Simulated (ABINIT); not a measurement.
# How the atoms of BeH₂ vibrate

BeH₂, cubic, space group Fm3̄m (No. 225), with a = 3.905 Å. The arrows show how the atoms move in two of the vibrations at the zone centre; half a period later all arrows turn round. Modes computed with LDA in ABINIT, at the computed lattice constants.

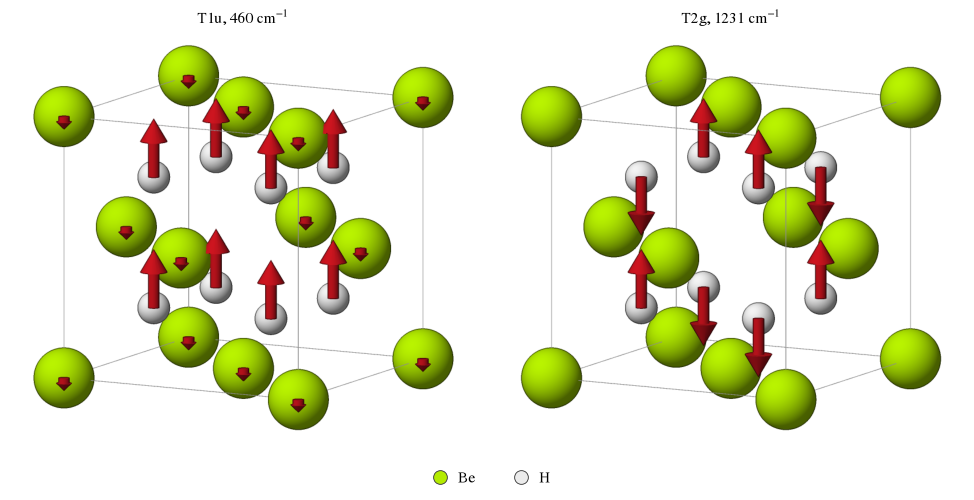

The T1u mode at 460 cm⁻¹ is threefold, so the motion can also point elsewhere; in it H has 82 % of the kinetic energy. The T2g mode at 1231 cm⁻¹ is threefold, so the motion can also point elsewhere; in it the Be atom stays at rest and the H atoms move.

The structure was drawn up for calculations; no measured crystal of this kind stands behind it.

Measured cost of this study's runs, whether or not they are used above (ABINIT, LDA, BeH2, 3 atoms, k-mesh 16×16×16, cutoff 28 Ha), on shared hosts:

| run | hardware | wall time |
| --- | --- | --- |
| single point | 4 MPI ranks of Intel Xeon at 2.70GHz | 16 s |
| zone-centre linear response | 4 MPI ranks of Intel Xeon at 2.70GHz | 2.3 min |
| zone-centre analysis | 1 thread of Intel Xeon at 2.70GHz | 0.8 s |

Each time is that of one step. Some steps read the files of earlier runs, which need not all be listed here.
